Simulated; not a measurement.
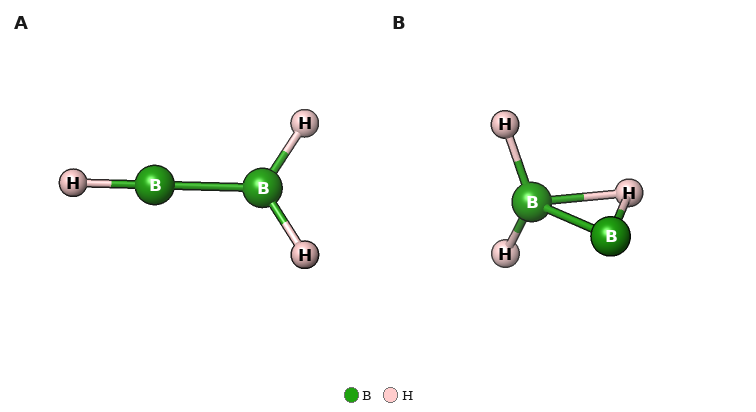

2 stationary structures of one formula. Charge 0, doublet. Geometries: PBE0-D4/def2-TZVP. Electronic energies: ωB97M-V/def2-TZVPP, without zero-point energy. No frequency run is at hand to confirm each as a minimum.

> Rank them by energy, lowest first.

A is lowest (C2v); B lies 126.2 kJ/mol above it (Cs).

Timing: two timed runs behind this (wB97M-V/def2-TZVPP; inputs of 5 atoms) needed 1.3 s of wall time each, on 2 threads of AMD EPYC 9R45. The hosts were shared with other jobs. The program was a development build.
